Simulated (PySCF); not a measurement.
The calculation's input:

```
{"job": {"kind": "nmr", "xc": "PBE0", "basis": "pcSseg-1"}, "charge": 0, "multiplicity": 1}
C      2.440082    -0.704490    -0.887348
C      1.539626     0.260757    -0.906833
C      0.327008     0.317071    -0.012954
C      0.687742     0.145410     1.453200
O     -0.062388     0.383309     2.355459
C     -0.632122    -0.843520    -0.358309
Si    -2.309167    -0.923791     0.559562
C     -0.382895     1.665110    -0.138684
Cl    -1.041120     1.920651    -1.761153
Cl     0.757260     2.981760     0.246761
H      3.279247    -0.698795    -1.560461
H      2.382938    -1.543240    -0.212706
H      1.634204     1.071311    -1.614655
H      1.702243    -0.251355     1.630806
H     -0.819929    -0.801280    -1.432895
H     -0.092160    -1.775369    -0.179903
H     -2.138056    -1.074144     1.998112
H     -3.111239     0.254780     0.233749
H     -2.959522    -2.117080     0.012852
H     -1.206898     1.743580     0.572364
```

Run with:

```sh
OMP_NUM_THREADS=1 python probes_run.py task.json out
```

Geometry: GFN2-xTB.

Theory: PBE0/pcSseg-1, SCF density, gas phase, non-relativistic (PySCF 2.14.0).

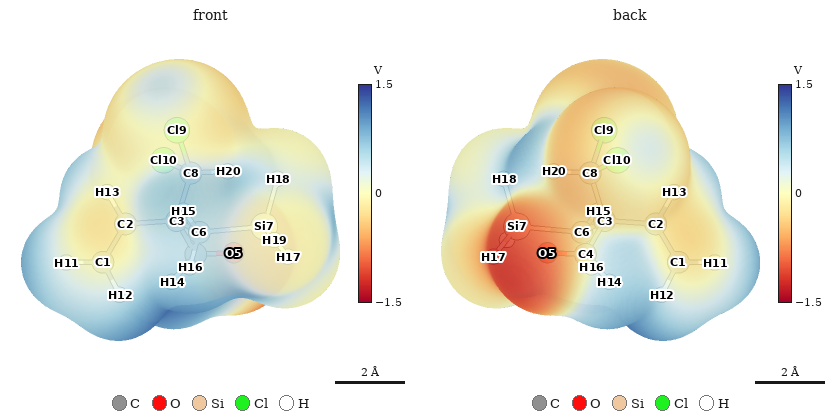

C$_{6}$H$_{10}$Cl$_{2}$OSi (SMILES C=C[C@](C=O)(C[SiH3])C(Cl)Cl). The molecular electrostatic potential painted on the density surface at 0.001 e/bohr³, seen from the front and from behind; the colour scale runs from red (negative) to blue (positive).

> Where is the surface potential most negative and most positive?

The most negative region (about −1.2 V, or −28 kcal/mol for a unit charge) lies over O5, the most positive (about +1.2 V, or +28 kcal/mol for a unit charge) over C4, H12, H14 and H16. Cl9 shows a σ-hole: about +0.4 V, or +9 kcal/mol for a unit charge at the tip opposite its bond, against about −0.1 V on its flanks. Cl10 shows a σ-hole: about +0.3 V at the tip opposite its bond, against about −0.2 V on its flanks. O5 is a likely acceptor of a hydrogen bond.

> How polar is the molecule by this calculation?

Its dipole moment is 2.63 D.

Run time: the PBE0/pcSseg-1 NMR shielding run behind this (20 atoms in its input) took 2.3 min of wall time on one thread of Arm Neoverse N1, with a peak memory of 1.1 GiB. The host was shared, so the time is rough.
